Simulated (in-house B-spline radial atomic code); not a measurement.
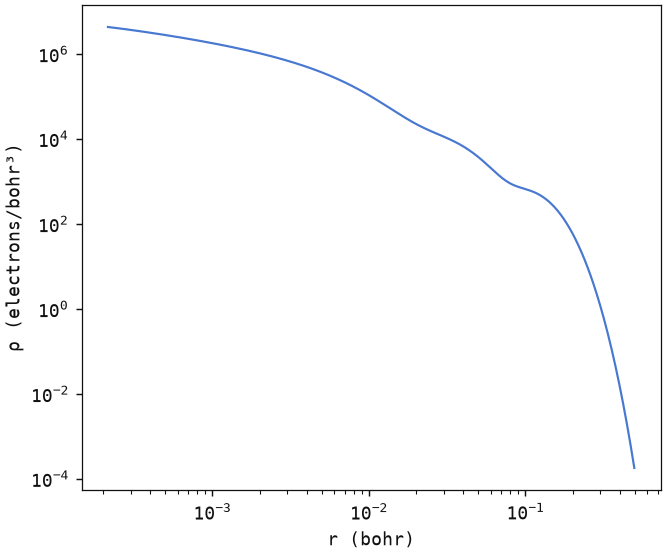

The neptunium ion Np⁷⁵⁺ in the configuration [He] 2s1 2p5 3s2 3p6 3d2 (2p1/2: 1, 2p3/2: 4, 3d3/2: 0.8, 3d5/2: 1.2). Method: Dirac-Hartree-Fock, average of configuration, Fermi nucleus, basis-set limit; computed with an in-house B-spline radial code.

The plot shows the electron density ρ(r) on a logarithmic scale.

Question: Describe it and give its main numbers.

Answer: The density falls from 4.3×10⁶ electrons/bohr³ at the inner end (r = 0.00021 bohr) to 0.001 at r = 0.459 bohr, a common measure of the size of an atom or ion. The steps in the slope mark the shells; the radial density has its minima at 0.020 and 0.080 bohr.

Cost: the calculation behind this took 0.32 s of wall time on one thread (processor not recorded).
